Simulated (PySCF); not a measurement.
C₃H₁₀Cl₂OSi₂ (SMILES COC[SiH2][SiH2]C(Cl)Cl)

```xyz
18

C     2.5641   -0.8053    0.4646
O     1.4310   -0.0735    0.0779
C     1.5484    0.5886   -1.1741
Si   -0.2371    1.2299   -1.4351
Si   -1.1819   -0.3426   -0.0146
C    -3.1143   -0.2704   -0.1996
Cl   -3.8654   -1.3844    0.9547
Cl   -3.6705    1.3859    0.1276
H     3.4358   -0.1497    0.5736
H     2.7992   -1.5867   -0.2683
H     2.3314   -1.2633    1.4240
H     2.3173    1.3658   -1.1170
H     1.8641   -0.1235   -1.9462
H    -0.5381    1.2088   -2.8757
H    -0.2849    2.6451   -1.0491
H    -0.9995   -0.1318    1.4212
H    -0.8991   -1.7514   -0.3262
H    -3.5093   -0.5352   -1.1788
```

Geometry: GFN2-xTB.

Method: PySCF 2.14.0, PBE0/pcSseg-1, SCF density, gas phase, non-relativistic.

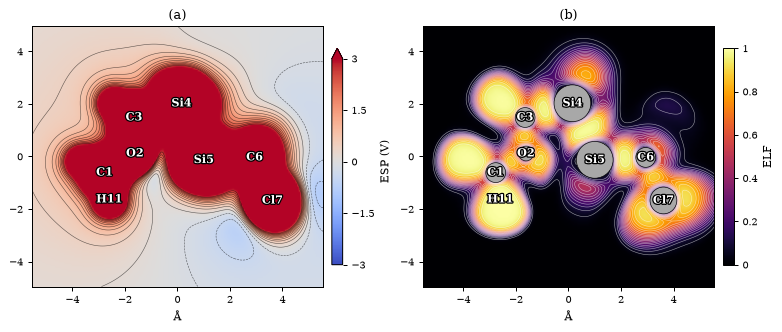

Figure 1. (a) electrostatic potential; (b) ELF on the plane of atoms Si5, C6 and Cl7. Grey discs cover the atomic cores in the ELF map.

Question: What does the map show?

Answer:
- Atoms in the plane: C, O, Si, Cl and H.
- C–O (1.40 Å): the ELF peaks at about 0.90 between the atoms (a shared but strongly polarised pair).
- C–Cl (1.77 Å): the ELF peaks at about 0.90 between the atoms (a covalent bond).
- C–Si (1.92 Å): the ELF peaks at about 1 between the atoms (a covalent bond).
- Si–Si (2.32 Å): the ELF peaks at about 1 between the atoms, as expected for a shared electron pair.
- C–H (1.09 Å): the ELF climbs to about 1 towards the hydrogen, as it does in any bond to H (an ordinary covalent bond to hydrogen).
- The ELF also peaks beside Cl7, away from the bonds: lone-pair regions.
- In this plane, outside the dense part of the molecule, the potential is most negative (−0.8 V) near Cl7.

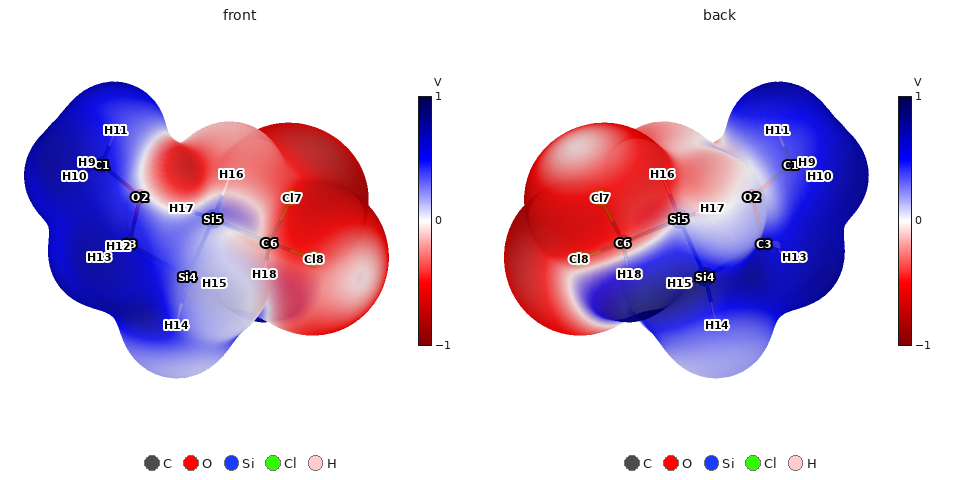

Figure 2. The electrostatic potential painted on the density surface at 0.001 e/bohr³, seen from the front and from behind; red is negative and blue positive.

Question: Where is the surface potential most negative and most positive?

Answer: The most negative region (about −0.9 V, or −21 kcal/mol for a unit charge) lies over Cl7 and Cl8, the most positive (about +0.9 V, or +21 kcal/mol for a unit charge) over Si5 and H18.

The PBE0/pcSseg-1 NMR shielding run behind this (18 atoms in its input) took 92 s of wall time on one thread of Arm Neoverse N1, with a peak memory of 0.95 GiB. The host was shared with other jobs.
